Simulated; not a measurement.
## Run report: TaTi6V9, geometry relaxation (part 1 of 5)

System: TaTi6V9 (P1, 16 atoms in the cell).
Method: DFT r2SCAN, scalar-relativistic, plane waves, PAW, no spin polarisation.

The structure was built on a prototype by a generator; it need not be a known phase. It belongs to a series of runs on one base structure; here: elements placed on the bcc lattice at random. Figures and captions count atoms from 1; the log counts them from 0 in places.

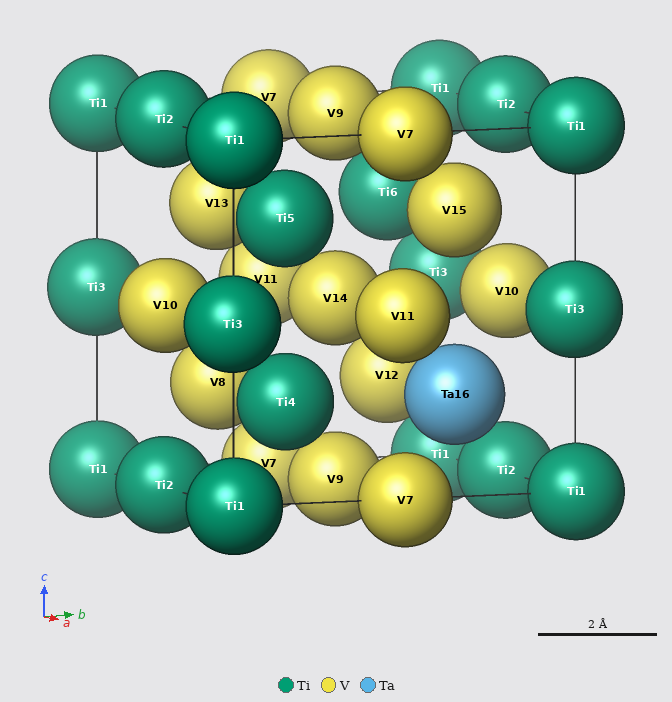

*The starting structure (spheres-only view of the cell of the calculation, seen slightly off an axis; atoms are numbered from 1 in the order of the input).*

Input
```yaml
crystal:
  lattice:
    - [6.25050664, 0.0, 0.0]
    - [0.0, 6.25050664, 0.0]
    - [0.0, 0.0, 6.25050664]
  atoms:
    - { symbol: Ti, position: [0.0003064745, 0.0022306437, 0.0002999802] }
    - { symbol: Ti, position: [0.4990258934, 0.9966137946, 0.0083940703] }
    - { symbol: Ti, position: [0.9978487341, 0.9977988196, 0.4980446431] }
    - { symbol: Ti, position: [0.7436485735, 0.2541646965, 0.2500601467] }
    - { symbol: Ti, position: [0.750162024, 0.2494636298, 0.7514526527] }
    - { symbol: Ti, position: [0.2541607544, 0.7484814629, 0.7544309055] }
    - { symbol: V, position: [0.998786809, 0.5029068472, 0.9975865852] }
    - { symbol: V, position: [0.2552836285, 0.2510337431, 0.2539394583] }
    - { symbol: V, position: [0.4957462497, 0.4991891236, 0.0037211707] }
    - { symbol: V, position: [0.5020095027, 0.999804576, 0.4987863598] }
    - { symbol: V, position: [0.0019049568, 0.4941964417, 0.5015094013] }
    - { symbol: V, position: [0.2488587086, 0.7498661338, 0.2512224382] }
    - { symbol: V, position: [0.2542719894, 0.2488822299, 0.7446741909] }
    - { symbol: V, position: [0.5000420552, 0.4978022848, 0.4990619032] }
    - { symbol: V, position: [0.748648757, 0.7466295785, 0.7546211033] }
    - { symbol: Ta, position: [0.7479428526, 0.7477588516, 0.2503386273] }
  symmetry: { detect: false }
basis:
  ecutwfc: 500
kpoints:
  mp_grid: { grid: [2, 2, 2], shift: [0.5, 0.5, 0.5] }
hamiltonian:
  xc: r2scan
scf:
  occupations: { method: gaussian, width: 0.1 }
  lower_state_search: "off"
output:
  forces: true
  stress: true
  eigenvalues: true
relax:
  adjacent_minimum: "off"
  f_tol: 0.04
  max_steps: 50
  cell: { stress_tol: 0.3 }
```

Hardware: 4 threads of AMD EPYC (Zen 3), 32 GiB of memory available, shared host.

Launched with:
```bash
dft run input.yaml --threads 4 --pin off --max-ram 9216MiB --backend cpu --events-out ev --progress --plain --runs-dir out
```

The program's output
```
Engine: dft, x86_64-unknown-linux-gnu
Pseudopotentials: kind: paw
Pseudopotential: Ti, paw, valence charge 12, recommended cutoff 500 eV (meta_gga), Ti.paw
Pseudopotential: V, paw, valence charge 13, recommended cutoff 500 eV (meta_gga), V.paw
Pseudopotential: Ta, paw, valence charge 13, recommended cutoff 500 eV (meta_gga), Ta.paw
Functional definition: r2SCAN
  parameter k0 = 0.174
  parameter k1 = 0.065
  parameter a1 = 4.9479
  exchange = r2scan_x(k0 = k0, k1 = k1, a1 = a1)
  correlation = r2scan_c
Crystal: 16 atoms, lattice volume = 244.200 Å³
Basis set: ecut = 500 eV, 6187 PW (Γ), exchange–correlation on 192×192×192 points (64 copies of the dense FFT grid, shifted against one another)
Bands: 122, of which v1, the nominal top of the filled ones, is band 101 counted from 1 (100 counted from 0)
Symmetry: 1 space group operations
k-points: 4 of 8 (time reversal used)
Non-local potential: Ti, projectors of the file, l = 0: 3, l = 1: 2, l = 2: 3, l = 3: 1
Non-local potential: V, projectors of the file, l = 0: 3, l = 1: 2, l = 2: 3, l = 3: 1
Non-local potential: Ta, projectors of the file, l = 0: 3, l = 1: 2, l = 2: 2, l = 3: 1
PAW form: soft (Blöchl's): semilocal exchange-correlation on the pseudo side does not see the compensation charge
PAW frozen core: Ti, regenerated for the run's functional (the file was generated under x = pbe(κ = 0.804, μ = 0.2195149727645171), c = pbe(β = 0.06672455060314922))
PAW frozen core: V, regenerated for the run's functional (the file was generated under x = pbe(κ = 0.804, μ = 0.2195149727645171), c = pbe(β = 0.06672455060314922))
PAW frozen core: Ta, regenerated for the run's functional (the file was generated under x = pbe(κ = 0.804, μ = 0.2195149727645171), c = pbe(β = 0.06672455060314922))
PAW one-centre angular grid: Ti, 590 points (default); XC on 160 Gauss nodes
PAW one-centre angular grid: V, 590 points (default); XC on 160 Gauss nodes
PAW one-centre angular grid: Ta, 590 points (default); XC on 160 Gauss nodes
Initial density: superposition of atomic densities (neutral atoms: chi_scale 0, normalization atom), corrected by the library's trained network
Initial wavefunctions: pseudopotential atomic-orbital guess
Functional: x = r2scan, c = r2scan; τ floored in thin density (d = 2e-4 eV/Å³)
SCF iter   1: F=-51219.451866 eV  HF=-51220.724401 eV  |F-HF|=1.27e0  |Δ(HF+E_count)|=         —  Δρ=2.37e-2  dr2=2.04e0  dr2_τ=2.20e-1  ethr=1.77e-3  ⟨swp⟩=6.2  Hψ=1831  notcnv=0
preconditioner: auto → Kerker (q_TF=auto, 2.643 Å⁻¹)  [metal: Δε(μ)=0.004 eV  Ē_g=2.903 eV  σ=0.100 eV  W_gap=0.02  n_scr=80 (ndim 8)  ℏωp=20.4 eV  f_vac=0.000  D(μ)=50.36/eV (n_scr^D=924)]
SCF iter   2: F=-51218.959945 eV  HF=-51221.042340 eV  |F-HF|=2.08e0  |Δ(HF+E_count)|=   3.18e-1  Δρ=2.28e-2  dr2=2.32e0  dr2_τ=1.02e-1  ethr=1.01e-3  ⟨swp⟩=2.8  Hψ=775  notcnv=0  defer=40
SCF iter   3: F=-51217.689207 eV  HF=-51221.093943 eV  |F-HF|=3.40e0  |Δ(HF+E_count)|=   5.16e-2  Δρ=2.69e-2  dr2=3.66e0  dr2_τ=8.48e-2  ethr=1.01e-3  ⟨swp⟩=2.8  Hψ=635  notcnv=0  defer=40
SCF iter   4: F=-51220.891658 eV  HF=-51220.967160 eV  |F-HF|=7.55e-2  |Δ(HF+E_count)|=   1.27e-1  Δρ=5.50e-3  dr2=1.22e-1  dr2_τ=3.79e-3  ethr=1.01e-3  ⟨swp⟩=2.0  Hψ=565  notcnv=0  defer=40
SCF iter   5: F=-51220.800659 eV  HF=-51220.977397 eV  |F-HF|=1.77e-1  |Δ(HF+E_count)|=   1.02e-2  Δρ=6.77e-3  dr2=2.03e-1  dr2_τ=6.71e-3  ethr=6.04e-5  ⟨swp⟩=2.0  Hψ=615  notcnv=0  defer=40
SCF iter   6: F=-51220.914383 eV  HF=-51220.977638 eV  |F-HF|=6.33e-2  |Δ(HF+E_count)|=   2.41e-4  Δρ=4.10e-3  dr2=7.25e-2  dr2_τ=2.61e-3  ethr=6.04e-5  ⟨swp⟩=2.0  Hψ=587  notcnv=0  defer=40
SCF iter   7: F=-51220.974331 eV  HF=-51220.976217 eV  |F-HF|=1.89e-3  |Δ(HF+E_count)|=   1.42e-3  Δρ=1.32e-3  dr2=4.27e-3  dr2_τ=3.00e-4  ethr=3.59e-5  ⟨swp⟩=1.2  Hψ=465  notcnv=0  defer=40
SCF iter   8: F=-51220.972431 eV  HF=-51220.977012 eV  |F-HF|=4.58e-3  |Δ(HF+E_count)|=   7.95e-4  Δρ=1.13e-3  dr2=5.52e-3  dr2_τ=1.86e-4  ethr=2.11e-6  ⟨swp⟩=2.0  Hψ=598  notcnv=0  defer=40
SCF iter   9: F=-51220.976083 eV  HF=-51220.977089 eV  |F-HF|=1.01e-3  |Δ(HF+E_count)|=   7.70e-5  Δρ=5.52e-4  dr2=1.25e-3  dr2_τ=4.83e-5  ethr=2.11e-6  ⟨swp⟩=2.0  Hψ=567  notcnv=0  defer=40
SCF iter  10: F=-51220.976986 eV  HF=-51220.977092 eV  |F-HF|=1.06e-4  |Δ(HF+E_count)|=   3.25e-6  Δρ=2.44e-4  dr2=2.00e-4  dr2_τ=8.60e-6  ethr=6.20e-7  ⟨swp⟩=2.0  Hψ=522  notcnv=0  defer=40
SCF iter  11: F=-51220.976869 eV  HF=-51220.977061 eV  |F-HF|=1.92e-4  |Δ(HF+E_count)|=   3.09e-5  Δρ=2.44e-4  dr2=2.42e-4  dr2_τ=8.09e-6  ethr=9.92e-8  ⟨swp⟩=2.0  Hψ=591  notcnv=0  defer=40
SCF iter  12: F=-51220.977032 eV  HF=-51220.977062 eV  |F-HF|=3.00e-5  |Δ(HF+E_count)|=   1.08e-6  Δρ=1.21e-4  dr2=5.27e-5  dr2_τ=2.44e-6  ethr=9.92e-8  ⟨swp⟩=1.8  Hψ=562  notcnv=0  defer=40
SCF iter  13: F=-51220.976926 eV  HF=-51220.976980 eV  |F-HF|=5.39e-5  |Δ(HF+E_count)|=   8.21e-5  Δρ=1.25e-4  dr2=6.64e-5  dr2_τ=2.25e-6  ethr=2.61e-8  ⟨swp⟩=2.0  Hψ=590  notcnv=0  defer=40
SCF iter  14: F=-51220.976981 eV  HF=-51220.976982 eV  |F-HF|=4.46e-7  |Δ(HF+E_count)|=   1.51e-6  Δρ=3.58e-5  dr2=3.24e-6  dr2_τ=2.69e-7  ethr=2.61e-8  ⟨swp⟩=2.0  Hψ=505  notcnv=0  defer=40
SCF iter  15: F=-51220.976983 eV  HF=-51220.976983 eV  |F-HF|=4.09e-7  |Δ(HF+E_count)|=   1.17e-6  Δρ=2.28e-5  dr2=1.24e-6  dr2_τ=7.73e-8  ethr=1.60e-9  ⟨swp⟩=2.0  Hψ=561  notcnv=0  defer=40
SCF iter  16: F=-51220.976981 eV  HF=-51220.976983 eV  |F-HF|=2.27e-6  |Δ(HF+E_count)|=   3.30e-7  Δρ=2.58e-5  dr2=2.66e-6  dr2_τ=7.88e-8  ethr=6.15e-10  ⟨swp⟩=2.0  Hψ=580  notcnv=0  defer=40
SCF iter  17: F=-51220.976982 eV  HF=-51220.976983 eV  |F-HF|=9.87e-7  |Δ(HF+E_count)|=   1.27e-8  Δρ=1.70e-5  dr2=1.17e-6  dr2_τ=3.67e-8  ethr=6.15e-10  ⟨swp⟩=2.0  Hψ=572  notcnv=0  defer=40
SCF iter  18: F=-51220.976983 eV  HF=-51220.976983 eV  |F-HF|=7.95e-7  |Δ(HF+E_count)|=   1.35e-8  Δρ=1.44e-5  dr2=9.13e-7  dr2_τ=2.51e-8  ethr=5.80e-10  ⟨swp⟩=2.0  Hψ=553  notcnv=0  defer=40
SCF iter  19: F=-51220.976983 eV  HF=-51220.976983 eV  |F-HF|=2.23e-8  |Δ(HF+E_count)|=   3.37e-8  Δρ=5.20e-6  dr2=7.74e-8  dr2_τ=2.94e-9  ethr=4.95e-11  ⟨swp⟩=11.2  Hψ=1941  notcnv=0
SCF 1 converged in 19 iterations: F = -51220.976983 eV  dr2 = 7.74e-8
  greatest PAW one-centre occupation: 1.001 electrons in one spin orbital (limit 2), on the Ti atom at site 0 (counted from 0), in its partial waves of l = 1
relax step   1: F+E_penalty+E_count = -51220.97698325 eV  Δ(F+E_penalty+E_count) = +0.000e0 eV  max|allowed force component| = 7.985e-1 eV/Å  Δτ_max = 0.0000 Å  P = -1.927 GPa  Ω = 244.200 Å³  (19 SCF iters, dr2 threshold 1.00e-7 eV, accepted)
Crystal: 16 atoms, lattice volume = 239.317 Å³
Basis set: ecut = 500 eV, 6071 PW (Γ), exchange–correlation on 192×192×192 points (64 copies of the dense FFT grid, shifted against one another)
Initial density: handed on by an earlier stage of this run
Initial wavefunctions: those handed on with the density
SCF iter   1: F=-51191.429080 eV  HF=-51219.546908 eV  |F-HF|=2.81e1  |Δ(HF+E_count)|=         —  Δρ=6.19e-2  dr2=3.33e1  dr2_τ=7.97e0  ethr=3.10e-3  ⟨swp⟩=10.8  Hψ=2178  notcnv=0
preconditioner: auto → Kerker (q_TF=auto, 2.652 Å⁻¹)  [metal: Δε(μ)=0.037 eV  Ē_g=2.957 eV  σ=0.100 eV  W_gap=0.21  n_scr=80 (ndim 8)  ℏωp=20.6 eV  f_vac=0.000  D(μ)=47.28/eV (n_scr^D=866)]
SCF iter   2: F=-51180.273720 eV  HF=-51224.014042 eV  |F-HF|=4.37e1  |Δ(HF+E_count)|=    4.47e0  Δρ=1.02e-1  dr2=4.64e1  dr2_τ=1.68e0  ethr=3.10e-3  ⟨swp⟩=4.0  Hψ=928  notcnv=0  defer=32
SCF iter   3: F=-51216.085453 eV  HF=-51222.067948 eV  |F-HF|=5.98e0  |Δ(HF+E_count)|=    1.95e0  Δρ=4.29e-2  dr2=6.46e0  dr2_τ=7.78e-2  ethr=3.10e-3  ⟨swp⟩=3.0  Hψ=670  notcnv=0  defer=32
SCF iter   4: F=-51219.313428 eV  HF=-51221.725086 eV  |F-HF|=2.41e0  |Δ(HF+E_count)|=   3.43e-1  Δρ=2.12e-2  dr2=2.61e0  dr2_τ=5.61e-2  ethr=3.10e-3  ⟨swp⟩=3.0  Hψ=700  notcnv=0  defer=34
SCF iter   5: F=-51221.238717 eV  HF=-51221.624172 eV  |F-HF|=3.85e-1  |Δ(HF+E_count)|=   1.01e-1  Δρ=7.65e-3  dr2=4.37e-1  dr2_τ=1.11e-2  ethr=1.29e-3  ⟨swp⟩=2.0  Hψ=530  notcnv=0  defer=34
SCF iter   6: F=-51221.396163 eV  HF=-51221.612547 eV  |F-HF|=2.16e-1  |Δ(HF+E_count)|=   1.16e-2  Δρ=6.80e-3  dr2=2.36e-1  dr2_τ=7.24e-3  ethr=2.16e-4  ⟨swp⟩=2.0  Hψ=622  notcnv=0  defer=34
SCF iter   7: F=-51221.596003 eV  HF=-51221.604182 eV  |F-HF|=8.18e-3  |Δ(HF+E_count)|=   8.37e-3  Δρ=2.33e-3  dr2=1.32e-2  dr2_τ=7.84e-4  ethr=1.17e-4  ⟨swp⟩=2.0  Hψ=497  notcnv=0  defer=34
SCF iter   8: F=-51221.588678 eV  HF=-51221.604138 eV  |F-HF|=1.55e-2  |Δ(HF+E_count)|=   4.39e-5  Δρ=2.21e-3  dr2=1.83e-2  dr2_τ=6.73e-4  ethr=6.53e-6  ⟨swp⟩=2.0  Hψ=609  notcnv=0  defer=34
SCF iter   9: F=-51221.601994 eV  HF=-51221.603543 eV  |F-HF|=1.55e-3  |Δ(HF+E_count)|=   5.95e-4  Δρ=8.07e-4  dr2=2.34e-3  dr2_τ=9.54e-5  ethr=6.53e-6  ⟨swp⟩=2.0  Hψ=593  notcnv=0  defer=34
SCF iter  10: F=-51221.602014 eV  HF=-51221.603665 eV  |F-HF|=1.65e-3  |Δ(HF+E_count)|=   1.22e-4  Δρ=6.80e-4  dr2=1.99e-3  dr2_τ=6.57e-5  ethr=1.16e-6  ⟨swp⟩=2.0  Hψ=594  notcnv=0  defer=34
SCF iter  11: F=-51221.603038 eV  HF=-51221.603636 eV  |F-HF|=5.98e-4  |Δ(HF+E_count)|=   2.89e-5  Δρ=4.54e-4  dr2=7.93e-4  dr2_τ=2.61e-5  ethr=9.84e-7  ⟨swp⟩=2.0  Hψ=582  notcnv=0  defer=34
SCF iter  12: F=-51221.603418 eV  HF=-51221.603494 eV  |F-HF|=7.65e-5  |Δ(HF+E_count)|=   1.42e-4  Δρ=2.00e-4  dr2=1.40e-4  dr2_τ=6.42e-6  ethr=3.93e-7  ⟨swp⟩=1.0  Hψ=488  notcnv=0  defer=34
SCF iter  13: F=-51221.603478 eV  HF=-51221.603502 eV  |F-HF|=2.40e-5  |Δ(HF+E_count)|=   7.68e-6  Δρ=1.07e-4  dr2=4.23e-5  dr2_τ=1.51e-6  ethr=6.91e-8  ⟨swp⟩=2.0  Hψ=547  notcnv=0  defer=34
SCF iter  14: F=-51221.603433 eV  HF=-51221.603506 eV  |F-HF|=7.27e-5  |Δ(HF+E_count)|=   3.85e-6  Δρ=1.34e-4  dr2=8.09e-5  dr2_τ=2.43e-6  ethr=2.09e-8  ⟨swp⟩=2.0  Hψ=589  notcnv=0  defer=34
SCF iter  15: F=-51221.603501 eV  HF=-51221.603503 eV  |F-HF|=2.42e-6  |Δ(HF+E_count)|=   2.80e-6  Δρ=3.58e-5  dr2=4.07e-6  dr2_τ=1.78e-7  ethr=2.09e-8  ⟨swp⟩=2.0  Hψ=569  notcnv=0  defer=34
SCF iter  16: F=-51221.603497 eV  HF=-51221.603503 eV  |F-HF|=6.57e-6  |Δ(HF+E_count)|=   1.63e-7  Δρ=3.98e-5  dr2=7.63e-6  dr2_τ=2.15e-7  ethr=7.92e-10  ⟨swp⟩=13.2  Hψ=2066  notcnv=0
SCF iter  17: F=-51221.603502 eV  HF=-51221.603503 eV  |F-HF|=1.26e-6  |Δ(HF+E_count)|=   1.43e-7  Δρ=1.86e-5  dr2=1.68e-6  dr2_τ=4.64e-8  ethr=2.01e-9  ⟨swp⟩=2.0  Hψ=568  notcnv=0
SCF iter  18: F=-51221.603503 eV  HF=-51221.603503 eV  |F-HF|=2.96e-7  |Δ(HF+E_count)|=   5.82e-8  Δρ=1.07e-5  dr2=4.22e-7  dr2_τ=1.85e-8  ethr=7.92e-10  ⟨swp⟩=4.0  Hψ=1215  notcnv=0
SCF 2 converged in 18 iterations: F = -51221.603503 eV  dr2 = 4.22e-7
[... from here on the iterations of each SCF are left out, up to the last one ...]
relax step   2: F+E_penalty+E_count = -51221.60350281 eV  Δ(F+E_penalty+E_count) = -6.265e-1 eV  max|allowed force component| = 6.160e-1 eV/Å  Δτ_max = 0.1082 Å  P = +1.693 GPa  Ω = 239.317 Å³  energy of the carried Pulay correction = +1.893e-3 eV  (18 SCF iters, dr2 threshold 1.60e-6 eV, accepted)
[... from here on the SCF iterations and repeated set-up lines of each step are left out, up to the last step ...]
SCF 3 converged in 18 iterations: F = -51221.477081 eV  dr2 = 9.54e-7
relax step   3: F+E_penalty+E_count = -51221.47708056 eV  Δ(F+E_penalty+E_count) = +1.264e-1 eV  max|allowed force component| = 1.203e0 eV/Å  Δτ_max = 0.1843 Å  P = +0.582 GPa  Ω = 244.637 Å³  energy of the carried Pulay correction = -1.675e-4 eV  (18 SCF iters, dr2 threshold 1.60e-6 eV, rejected (line search))
SCF 4 converged in 22 iterations: F = -51221.838518 eV  dr2 = 2.10e-9
relax step   4: F+E_penalty+E_count = -51221.83851807 eV  Δ(F+E_penalty+E_count) = -2.350e-1 eV  max|allowed force component| = 4.343e-1 eV/Å  Δτ_max = 0.0840 Å  P = -0.589 GPa  Ω = 243.848 Å³  energy of the carried Pulay correction = +1.352e-4 eV  (22 SCF iters, accepted)
SCF 5 converged in 14 iterations: F = -51221.912326 eV  dr2 = 1.25e-6
relax step   5: F+E_penalty+E_count = -51221.91232595 eV  Δ(F+E_penalty+E_count) = -7.381e-2 eV  max|allowed force component| = 8.214e-1 eV/Å  Δτ_max = 0.0987 Å  P = -0.421 GPa  Ω = 245.023 Å³  energy of the carried Pulay correction = -3.155e-4 eV  (14 SCF iters, dr2 threshold 1.60e-6 eV, accepted)
SCF 6 converged in 14 iterations: F = -51222.020897 eV  dr2 = 2.47e-7
relax step   6: F+E_penalty+E_count = -51222.02089732 eV  Δ(F+E_penalty+E_count) = -1.086e-1 eV  max|allowed force component| = 3.121e-1 eV/Å  Δτ_max = 0.0500 Å  P = -0.700 GPa  Ω = 244.710 Å³  energy of the carried Pulay correction = -1.956e-4 eV  (14 SCF iters, dr2 threshold 1.60e-6 eV, accepted)
SCF 7 converged in 15 iterations: F = -51221.995080 eV  dr2 = 1.45e-6
relax step   7: F+E_penalty+E_count = -51221.99508043 eV  Δ(F+E_penalty+E_count) = +2.582e-2 eV  max|allowed force component| = 8.169e-1 eV/Å  Δτ_max = 0.2000 Å  P = -0.230 GPa  Ω = 244.332 Å³  energy of the carried Pulay correction = -5.070e-5 eV  (15 SCF iters, dr2 threshold 1.60e-6 eV, rejected (line search))
SCF 8 converged in 22 iterations: F = -51222.134746 eV  dr2 = 1.13e-9
relax step   8: F+E_penalty+E_count = -51222.13474597 eV  Δ(F+E_penalty+E_count) = -1.138e-1 eV  max|allowed force component| = 2.123e-1 eV/Å  Δτ_max = 0.0894 Å  P = +0.085 GPa  Ω = 242.857 Å³  energy of the carried Pulay correction = +5.171e-4 eV  (22 SCF iters, accepted)
SCF 9 converged in 13 iterations: F = -51222.114463 eV  dr2 = 1.35e-6
relax step   9: F+E_penalty+E_count = -51222.11446260 eV  Δ(F+E_penalty+E_count) = +2.028e-2 eV  max|allowed force component| = 4.148e-1 eV/Å  Δτ_max = 0.1000 Å  P = -0.067 GPa  Ω = 243.535 Å³  energy of the carried Pulay correction = +2.555e-4 eV  (13 SCF iters, dr2 threshold 1.60e-6 eV, rejected (line search))
SCF 10 converged in 18 iterations: F = -51222.167568 eV  dr2 = 2.98e-9
```
